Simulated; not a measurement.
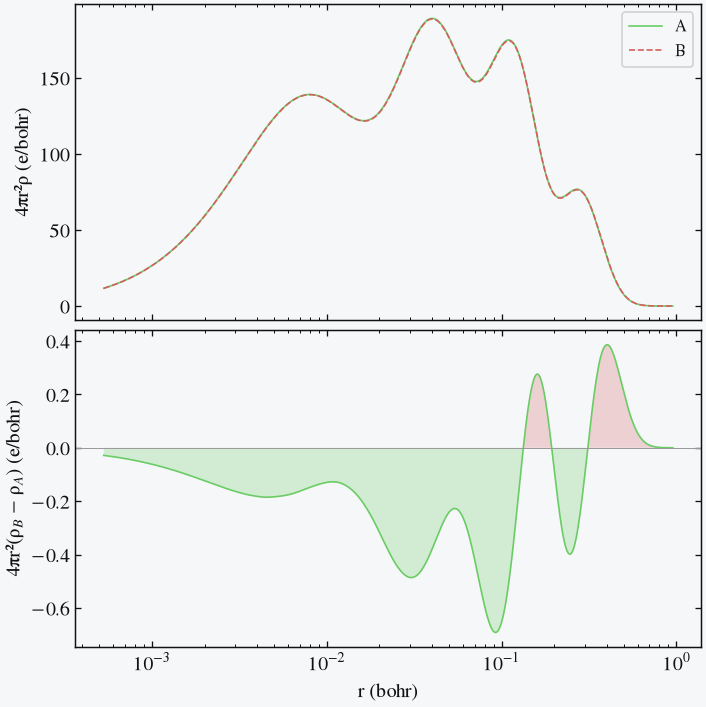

The Am⁵²⁺ ion in [Kr] 4d7 (high spin) was computed by two methods: Slater X-alpha with alpha = 0.854; Slater X-alpha with alpha = 0.994. Both runs are scalar-relativistic, spin-polarised and spherical. Computed with the in-house radial solver.

The plot shows both radial densities and the radial density of run B less that of run A; on the logarithmic r axis, areas aren't charges.

A is Slater X-alpha with alpha = 0.994 and B is Slater X-alpha with alpha = 0.854.

Where does the charge move between the methods?

B holds 0.080 electrons more than A where the difference is positive (most at r = 0.40 bohr) and as many fewer where it is negative (most at r = 0.092 bohr), out of 43 electrons.

Timing: of two timed runs behind this, the shorter took 0.2 s of wall time and the longer 0.21 s, on one thread (processor not recorded).
